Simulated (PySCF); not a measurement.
# C2H3BrO (acetyl bromide) at BHLYP/6-31G(d) (spherical functions)

What is the energy change on altering one bond length of C2H3BrO (acetyl bromide) at BHLYP/6-31G* (spherical functions)? The job is set up through a Python script.

The calculation is run with PySCF 2.14.0.

1 further run of the same task is left out (set aside as unsound or not needed).

**1. Starting point**

C2H3BrO: 7 atoms, total charge 0, spin state singlet. As SMILES, `CC(=O)Br`. The shape is that of a PBE0-D4/def2-TZVP optimisation.

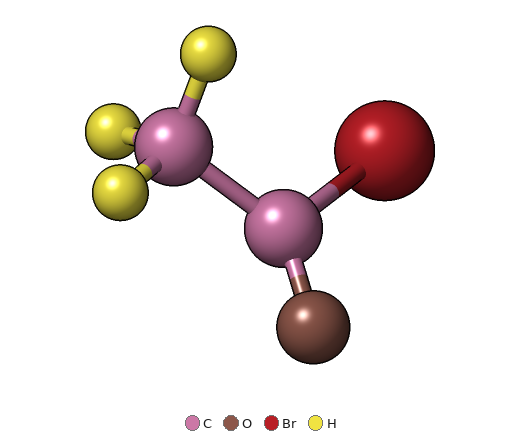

Viewed from a chosen angle; carbon pink, oxygen brown, bromine red, hydrogen yellow.

**2. The energy at BHLYP/6-31G(d) (spherical functions)**

File mol.xyz:

```xyz
7
C2H3BrO
C      0.317220     0.588950     0.223620
C     -0.346220    -0.731400     0.032370
O     -0.609500    -1.539260     0.844740
Br    -0.791980    -1.052340    -1.866800
H      0.547050     0.728270     1.279450
H     -0.343270     1.379670    -0.135480
H      1.226720     0.626100    -0.377900
```

File input.py:

```python
from pyscf import gto, dft

mol = gto.M(
    atom='mol.xyz',
    basis='6-31g*',
    max_memory=1860,
    spin=0,
    verbose=3,
    charge=0,
)

myscf = dft.RKS(mol)
myscf.xc = 'bhandhlyp'
myscf.grids.level = 5
myscf.conv_tol = 1e-10
myscf.kernel()
if not myscf.converged:
    myscf = myscf.newton().run(myscf.mo_coeff, myscf.mo_occ)

e_final = myscf.e_tot
print(f'total energy: {e_final:.8f} hartree')
```

Started as:

```console
$ OMP_NUM_THREADS=1 python input.py
```

What it wrote:

```text
converged SCF energy = -2726.9902622082
total energy: -2726.99026221 hartree
```

It took 23 s on 1 thread of Intel Xeon at 2.70GHz, shared host; peak memory 0.42 GiB.

**3. The distorted shape at the same level**

File run.py:

```python
from pyscf import gto, dft

mol = gto.M(
    atom='''
C      0.973910     0.664671     0.626165
C     -0.279810    -1.830428     0.264754
O     -0.777337    -3.357063     1.799911
Br    -1.122174    -2.436917    -3.324157
H      1.408226     0.927948     2.621394
H     -0.648686     2.607198    -0.256020
H      2.692616     0.734875    -0.510544
''',
    max_memory=1860,
    unit='bohr',
    verbose=3,
    spin=0,
    basis='6-31g*',
)

mf = dft.RKS(mol)
mf.xc = 'bhandhlyp'
mf.grids.level = 5
mf.conv_tol = 1e-10
mf.kernel()
if not mf.converged:
    mf = mf.newton().run(mf.mo_coeff, mf.mo_occ)

e_final = mf.e_tot
print('E = %.10f Eh' % e_final)
```

Started as:

```console
$ OMP_NUM_THREADS=1 python run.py
```

What it wrote:

```text
converged SCF energy = -2726.9491496113
E = -2726.9491496113 Eh
```

Run time: 24 s. Hardware: 1 thread of Intel Xeon at 2.70GHz, shared host; peak memory 0.41 GiB.

**4. Results**

Level: BHLYP/6-31G* (spherical functions).

| quantity | value |
| --- | --- |
| first shape: total energy | -2726.99026 Eh |
| first shape: dipole moment | 2.95 D |
| first shape: HOMO energy | -9.38 eV |
| first shape: LUMO energy | 0.39 eV |
| first shape: HOMO–LUMO gap | 9.77 eV |
| distorted shape: total energy | -2726.94915 Eh |
| distorted shape: dipole moment | 2.93 D |
| distorted shape: HOMO energy | -9.35 eV |
| distorted shape: LUMO energy | -0.03 eV |
| distorted shape: HOMO–LUMO gap | 9.33 eV |
| energy change with the C1–H6 bond stretched from 1.091 to 1.418 Å | 1.119 eV |

In words: With the C1–H6 bond stretched from 1.091 to 1.418 Å the energy rises by 1.12 eV (108 kJ/mol). The first shape isn't relaxed at this level, so the change isn't measured from a minimum. Mulliken charges (distorted shape) run from -0.52 on C1 to +0.39 on C2; they depend strongly on the basis.
